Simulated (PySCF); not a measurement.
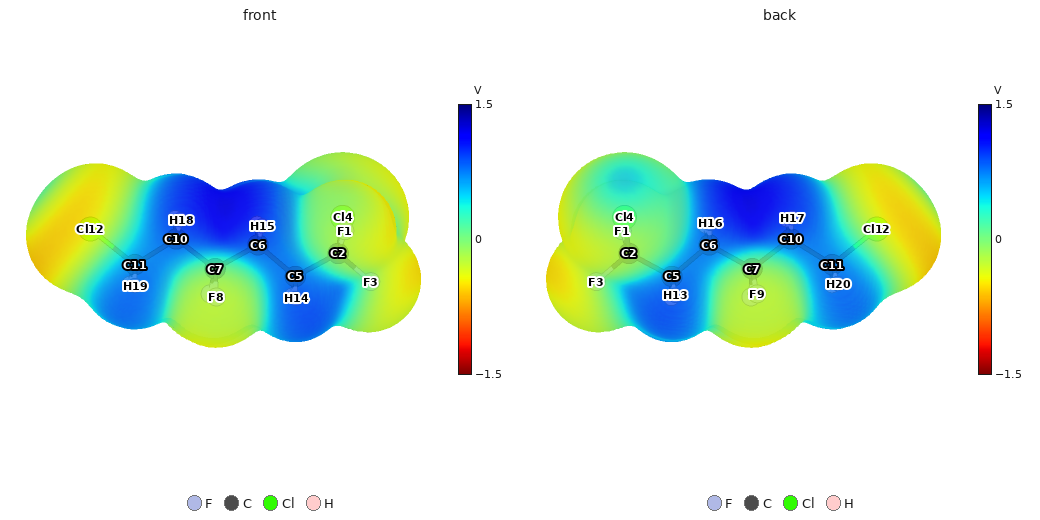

C₆H₈Cl₂F₄ (SMILES FC(F)(Cl)CCC(F)(F)CCCl). The molecular electrostatic potential painted on the density surface at 0.001 e/bohr³, seen from the front and from behind; the colour scale runs from red (negative) to blue (positive).

Geometry: GFN2-xTB.

All numbers below come from WP04/6-31G*, SCF density, gas phase, non-relativistic (PySCF).

Input

```
{"job": {"xc": "WP04", "basis": "6-31G*", "kind": "nmr", "pop": true}, "charge": 0, "multiplicity": 1}
F      3.420727     0.501530     1.141715
C      3.181836    -0.218448     0.028493
F      4.103569    -1.196935     0.021144
Cl     3.491431     0.838220    -1.383509
C      1.778419    -0.790710     0.026901
C      0.722286     0.313156     0.092666
C     -0.684212    -0.280880     0.148151
F     -0.780380    -1.127741     1.216267
F     -0.882027    -1.084082    -0.939426
C     -1.792814     0.768019     0.221760
C     -3.165312     0.108866     0.290335
Cl    -4.430213     1.360591     0.375404
H      1.650363    -1.391682    -0.874805
H      1.691030    -1.444594     0.899264
H      0.874844     0.921200     0.985242
H      0.792301     0.950540    -0.789147
H     -1.728427     1.401721    -0.663485
H     -1.630938     1.381859     1.108542
H     -3.259085    -0.509969     1.182650
H     -3.358545    -0.489982    -0.599634
```

Command:

```sh
OMP_NUM_THREADS=1 python ens_run.py task.json out
```

Question: Which sites attract a positive test charge, and which a negative one?

Answer: A positive charge is drawn to the negative regions and a negative charge to the positive ones. The most negative region (about −0.6 V) lies over Cl12, the most positive (about +1.2 V) over H15, H16, H17 and H18. Cl4 shows a σ-hole: about +0.5 V at the tip opposite its bond, against about −0.1 V on its flanks.

Question: What dipole moment does the calculation give?

Answer: Its dipole moment is 0.22 D.

Cost: the WP04/6-31G* NMR shielding run behind this (20 atoms in its input) took 84 s of wall time on one thread of Arm Neoverse N1, with a peak memory of 0.92 GiB. The host was shared with other jobs.
